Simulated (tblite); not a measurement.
## Geometry relaxation of SiF$_{4}$

SiF$_{4}$, computed with GFN2-xTB geometry optimisation, gas phase (tblite 0.8.0).

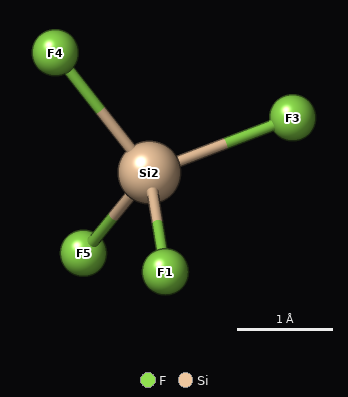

**Figure 1.** The structure as given in the input (ball-and-stick view, seen at a tilt; atoms are numbered from 1 in the order of the input). Bond lengths as drawn: F–Si 1.66 to 1.69 Å.

**Summary**

```csv
quantity,value
outcome,converged
total energy,−568.6658 eV
hardware,"1 CPU thread, shared host"
peak memory,0.18 GiB
```

**The input**
```
{"job": {"kind": "relax", "xc": "GFN2-xTB", "basis": "xTB"}, "charge": 0, "multiplicity": 1}
F      2.484599    -1.057267     1.041116
Si     1.302534    -0.529650    -0.026471
F      2.004146    -0.025755    -1.475003
F      0.451237     0.715823     0.669387
F      0.262068    -1.815186    -0.346782
```

The first line tells a small driver script what to run in tblite; the rest is the geometry in Å.

Run as:
```bash
OMP_NUM_THREADS=1 python <driver script> task.json out
```

**Log**
```
step      E/eV     max force
  0    -567.85189    3.268
  1    -568.33842    2.362
  2    -568.48459    2.565
  3    -568.65269    0.610
  4    -568.66480    0.134
  5    -568.66527    0.039
  6    -568.66535    0.037
  7    -568.66575    0.011
  8    -568.66576    0.009
  9    -568.66577    0.016
 10    -568.66579    0.023
 11    -568.66581    0.019
 12    -568.66581    0.007
```

**Trajectory as extended XYZ (Å, eV, eV/Å), 13 frames, from step=0 to step=12**
```
5
Properties=species:S:1:pos:R:3:forces:R:3 step=0 energy=-567.85189
F     2.4846   -1.0573    1.0411   -2.1870   1.0080  -2.0080
Si    1.3025   -0.5296   -0.0265    0.0670  -0.3680  -0.1840
F     2.0041   -0.0258   -1.4750   -1.3500  -0.9560   2.8190
F     0.4512    0.7158    0.6694    1.4900  -2.1490  -1.2280
F     0.2621   -1.8152   -0.3468    1.9790   2.4650   0.6020
5
Properties=species:S:1:pos:R:3:forces:R:3 step=1 energy=-568.33842
F     2.4534   -1.0429    1.0124   -1.5310   0.7060  -1.4300
Si    1.3035   -0.5349   -0.0291    0.0500  -0.1960  -0.1330
F     1.9849   -0.0394   -1.4347   -0.9700  -0.6980   2.0370
F     0.4725    0.6851    0.6518    1.0630  -1.5320  -0.8860
F     0.2903   -1.7800   -0.3382    1.3880   1.7210   0.4120
5
Properties=species:S:1:pos:R:3:forces:R:3 step=2 energy=-568.48459
F     2.3779   -1.0081    0.9420    1.5960  -0.6670   1.3850
Si    1.3060   -0.5446   -0.0357   -0.2090   0.6370   0.5300
F     1.9371   -0.0738   -1.3344    1.0260   0.7550  -2.0570
F     0.5249    0.6097    0.6082   -0.8110   1.2160   0.6390
F     0.3587   -1.6952   -0.3179   -1.6020  -1.9400  -0.4970
5
Properties=species:S:1:pos:R:3:forces:R:3 step=3 energy=-568.65269
F     2.4159   -1.0251    0.9767   -0.3060   0.1620  -0.3260
Si    1.3036   -0.5366   -0.0296    0.0460  -0.2000  -0.1470
F     1.9613   -0.0563   -1.3845   -0.2390  -0.1710   0.5350
F     0.5006    0.6449    0.6281    0.1640  -0.2170  -0.1530
F     0.3232   -1.7390   -0.3286    0.3350   0.4260   0.0910
5
Properties=species:S:1:pos:R:3:forces:R:3 step=4 energy=-568.66480
F     2.4096   -1.0219    0.9702   -0.0280   0.0370  -0.0760
Si    1.3040   -0.5387   -0.0310   -0.0110  -0.0540  -0.0060
F     1.9568   -0.0595   -1.3745   -0.0400  -0.0290   0.1240
F     0.5048    0.6392    0.6244    0.0300  -0.0250  -0.0450
F     0.3294   -1.7311   -0.3269    0.0480   0.0710   0.0030
5
Properties=species:S:1:pos:R:3:forces:R:3 step=5 energy=-568.66527
F     2.4087   -1.0210    0.9685    0.0350   0.0070  -0.0160
Si    1.3038   -0.5395   -0.0310   -0.0160  -0.0120   0.0220
F     1.9558   -0.0602   -1.3718    0.0050   0.0030   0.0290
F     0.5058    0.6381    0.6232   -0.0020   0.0190  -0.0180
F     0.3305   -1.7294   -0.3267   -0.0230  -0.0170  -0.0170
5
Properties=species:S:1:pos:R:3:forces:R:3 step=6 energy=-568.66535
F     2.4091   -1.0208    0.9681    0.0350   0.0050  -0.0130
Si    1.3036   -0.5398   -0.0307   -0.0160  -0.0120   0.0200
F     1.9558   -0.0602   -1.3711    0.0070   0.0040   0.0240
F     0.5058    0.6383    0.6229   -0.0040   0.0190  -0.0160
F     0.3303   -1.7296   -0.3270   -0.0220  -0.0160  -0.0150
5
Properties=species:S:1:pos:R:3:forces:R:3 step=7 energy=-568.66575
F     2.4147   -1.0193    0.9646    0.0040  -0.0030  -0.0040
Si    1.3007   -0.5427   -0.0273    0.0030   0.0060   0.0020
F     1.9564   -0.0600   -1.3647    0.0090   0.0030  -0.0020
F     0.5056    0.6413    0.6193   -0.0080  -0.0040  -0.0020
F     0.3272   -1.7312   -0.3296   -0.0080  -0.0020   0.0060
5
Properties=species:S:1:pos:R:3:forces:R:3 step=8 energy=-568.66576
F     2.4149   -1.0194    0.9644    0.0030  -0.0030  -0.0040
Si    1.3007   -0.5427   -0.0272    0.0010   0.0010  -0.0030
F     1.9565   -0.0600   -1.3647    0.0070   0.0020   0.0000
F     0.5055    0.6413    0.6192   -0.0080  -0.0040  -0.0010
F     0.3270   -1.7313   -0.3296   -0.0030   0.0040   0.0080
5
Properties=species:S:1:pos:R:3:forces:R:3 step=9 energy=-568.66577
F     2.4153   -1.0195    0.9641   -0.0010  -0.0010  -0.0060
Si    1.3007   -0.5426   -0.0271   -0.0010  -0.0060  -0.0070
F     1.9571   -0.0598   -1.3645    0.0030  -0.0010   0.0060
F     0.5050    0.6412    0.6190   -0.0060  -0.0050  -0.0020
F     0.3265   -1.7313   -0.3292    0.0040   0.0120   0.0090
5
Properties=species:S:1:pos:R:3:forces:R:3 step=10 energy=-568.66579
F     2.4160   -1.0198    0.9633   -0.0040   0.0000  -0.0060
Si    1.3007   -0.5425   -0.0271   -0.0030  -0.0110  -0.0110
F     1.9581   -0.0596   -1.3641   -0.0010  -0.0030   0.0100
F     0.5040    0.6409    0.6186   -0.0030  -0.0050  -0.0010
F     0.3258   -1.7310   -0.3284    0.0110   0.0180   0.0090
5
Properties=species:S:1:pos:R:3:forces:R:3 step=11 energy=-568.66581
F     2.4166   -1.0201    0.9622   -0.0050   0.0010  -0.0040
Si    1.3008   -0.5424   -0.0273   -0.0030  -0.0100  -0.0090
F     1.9593   -0.0593   -1.3636   -0.0030  -0.0030   0.0080
F     0.5028    0.6403    0.6181    0.0000  -0.0030  -0.0010
F     0.3250   -1.7305   -0.3272    0.0110   0.0140   0.0050
5
Properties=species:S:1:pos:R:3:forces:R:3 step=12 energy=-568.66581
F     2.4168   -1.0203    0.9617   -0.0020   0.0010  -0.0010
Si    1.3009   -0.5424   -0.0275   -0.0010  -0.0040  -0.0030
F     1.9599   -0.0592   -1.3634   -0.0020  -0.0010   0.0030
F     0.5022    0.6399    0.6179    0.0000  -0.0010   0.0000
F     0.3248   -1.7300   -0.3265    0.0040   0.0050   0.0010
```

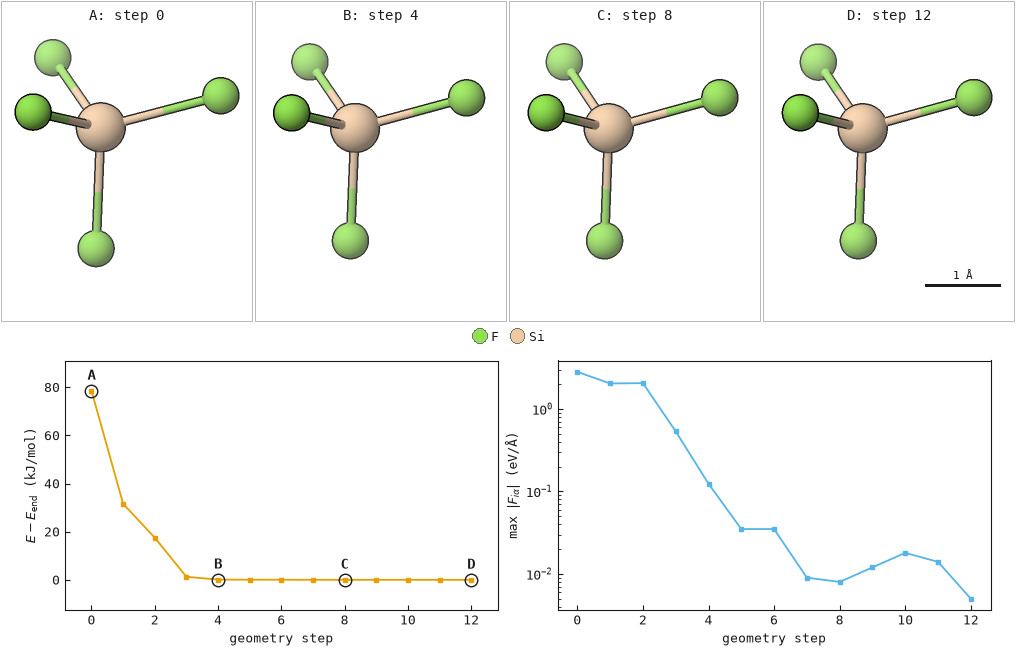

**Figure 2.** Frames of the relaxation (ball-and-stick view, seen at a tilt) above the curves, on which the letters mark them (steps are counted from 0).

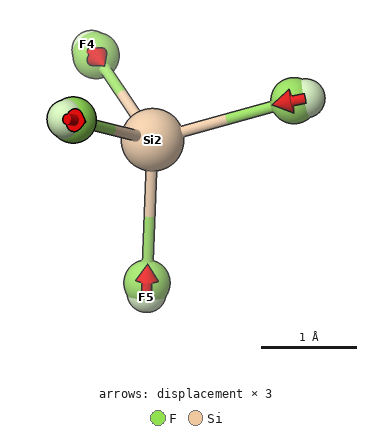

**Figure 3.** Start (faint) and end (solid) with the displacements as red arrows, magnified 3 times (ball-and-stick view, seen at a tilt). The two geometries are laid on each other by the best rigid fit. The energy falls by 78.5 kJ/mol in 12 geometry steps. The largest force component goes from 2.8 to 0.005 eV/Å. The largest move after the best rigid fit is that of F3, 0.12 Å. By element the largest moves are F 0.12 Å, Si 0.01 Å. Among the contacts that change: Si2–F3 1.686 → 1.566 Å, F1–Si2 1.678 → 1.566 Å, Si2–F4 1.661 → 1.566 Å. (Atoms are counted from 1 in the order of the input.)

Cost: the GFN2-xTB geometry optimisation behind this (5 atoms in its input) took 0.25 s of wall time on one thread of Arm Neoverse N1. The machine was shared with other jobs, which can slow a run.
